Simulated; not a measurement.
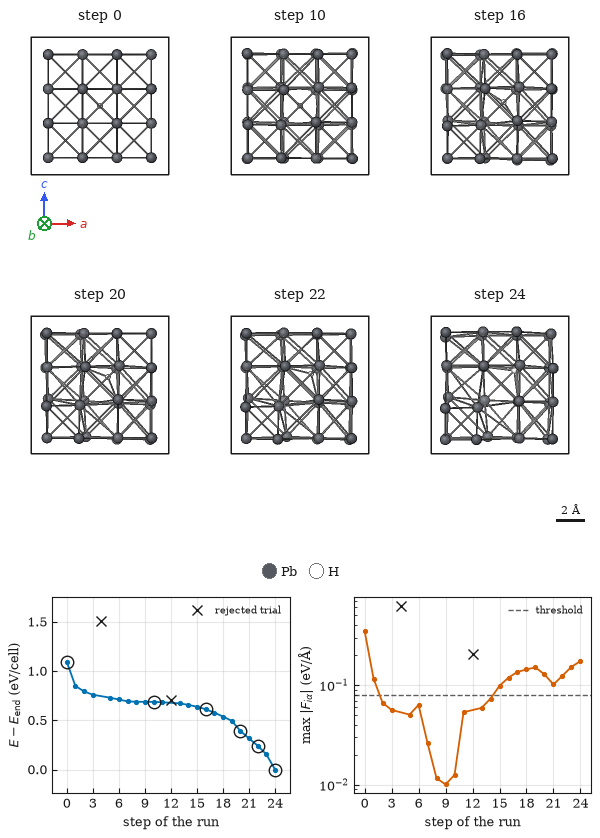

Frames of a relaxation of a defect cell of composition HPb32, marked on the history of the run. Style: ball-and-stick. Shown: the cell of the calculation (origin shifted), along the b axis.

It is an interstitial H in fcc Pb. The run prepares the start of a later molecular dynamics calculation, from a guessed geometry.

Method: DFT PBE-D3(BJ), scalar-relativistic, plane waves, PAW.

Input
```yaml
accuracy: low
crystal:
  lattice:
    - [9.9, 0.0, 0.0]
    - [0.0, 9.9, 0.0]
    - [0.0, 0.0, 9.9]
  atoms:
    - { symbol: Pb, position: [0.5, 0.0, 0.0] }
    - { symbol: Pb, position: [0.75, 0.25, 0.0] }
    - { symbol: Pb, position: [0.75, 0.0, 0.25] }
    - { symbol: Pb, position: [0.0, 0.0, 0.0] }
    - { symbol: Pb, position: [0.25, 0.25, 0.0] }
    - { symbol: Pb, position: [0.5, 0.5, 0.0] }
    - { symbol: Pb, position: [0.75, 0.75, 0.0] }
    - { symbol: Pb, position: [0.25, 0.0, 0.25] }
    - { symbol: Pb, position: [0.5, 0.25, 0.25] }
    - { symbol: Pb, position: [0.75, 0.5, 0.25] }
    - { symbol: Pb, position: [0.5, 0.0, 0.5] }
    - { symbol: Pb, position: [0.75, 0.25, 0.5] }
    - { symbol: Pb, position: [0.75, 0.0, 0.75] }
    - { symbol: Pb, position: [0.0, 0.5, 0.0] }
    - { symbol: Pb, position: [0.25, 0.75, 0.0] }
    - { symbol: Pb, position: [0.0, 0.25, 0.25] }
    - { symbol: Pb, position: [0.25, 0.5, 0.25] }
    - { symbol: Pb, position: [0.5, 0.75, 0.25] }
    - { symbol: Pb, position: [0.0, 0.0, 0.5] }
    - { symbol: Pb, position: [0.25, 0.25, 0.5] }
    - { symbol: Pb, position: [0.5, 0.5, 0.5] }
    - { symbol: Pb, position: [0.75, 0.75, 0.5] }
    - { symbol: Pb, position: [0.25, 0.0, 0.75] }
    - { symbol: Pb, position: [0.5, 0.25, 0.75] }
    - { symbol: Pb, position: [0.75, 0.5, 0.75] }
    - { symbol: Pb, position: [0.0, 0.75, 0.25] }
    - { symbol: Pb, position: [0.0, 0.5, 0.5] }
    - { symbol: Pb, position: [0.25, 0.75, 0.5] }
    - { symbol: Pb, position: [0.0, 0.25, 0.75] }
    - { symbol: Pb, position: [0.25, 0.5, 0.75] }
    - { symbol: Pb, position: [0.5, 0.75, 0.75] }
    - { symbol: Pb, position: [0.0, 0.75, 0.75] }
    - { symbol: H, position: [0.376612, 0.3759641, 0.6266106] }
basis:
  ecutwfc: 420.0
kpoints:
  mp_grid: { grid: [1, 1, 1] }
hamiltonian:
  xc: pbe
  dispersion: d3bj
scf:
  occupations: { method: fermi_dirac, width: 0.15 }
  lower_state_search: "off"
relax:
  f_tol: 0.08
  max_steps: 25
  adjacent_minimum: "off"
```

Run as
```bash
dft run input.yaml --threads 4 --pin off --max-ram 10240MiB --backend cpu --events-out ev --progress --plain --runs-dir out
```

**Describe the path.**

The relaxation stopped without meeting its thresholds, so the last structure isn't shown to be converged. It used up its limit of 25 steps. Over 22 accepted moves (24 points after the start) the energy falls by 1.093 eV per cell of the calculation. Largest force component: 0.35 eV/Å at the start, 0.17 eV/Å at the end. The line search rejected the trial steps at points 4, 12 of the run, counted from 0. The forces were under the threshold at step 2 (counted from 0), but the run went on from there. The largest move is that of H33, 1.72 Å along [1 1 1]. Largest moves by element: H 1.72 Å, Pb 0.52 Å. The cell stays as it was. Some distances before and after: Pb20–H33 2.167 → 4.304 Å, Pb20–Pb24 3.500 → 4.336 Å, Pb19–Pb23 3.500 → 4.143 Å, Pb19–Pb29 3.500 → 4.123 Å. Bond angles that change, for instance: Pb16–Pb20–Pb17 60.0° → 74.5°, Pb17–Pb20–Pb27 60.0° → 74.4°, Pb8–Pb20–Pb27 120.0° → 133.5°. From step 0 to 10: Pb atoms move most (0.22 Å), energy −0.407 eV per cell of the calculation. From step 10 to 16: H33 moves most (0.42 Å), energy −74.7 meV per cell of the calculation. From step 16 to 20: H33 moves most (0.51 Å), energy −0.219 eV per cell of the calculation. From step 20 to 22: H33 moves most (0.39 Å), energy −0.150 eV per cell of the calculation. From step 22 to 24: H33 moves most (0.39 Å), energy −0.242 eV per cell of the calculation.

Limits of the set-up: the program's low-accuracy preset was used.

Timing: the PBE-D3(BJ) relaxation behind this (33 atoms in its input) lasted 2.5 min of wall time on 4 threads of AMD EPYC 7R13 (Zen 3), with a peak memory of 1.2 GiB. The host was shared with other jobs. The program was a development build.
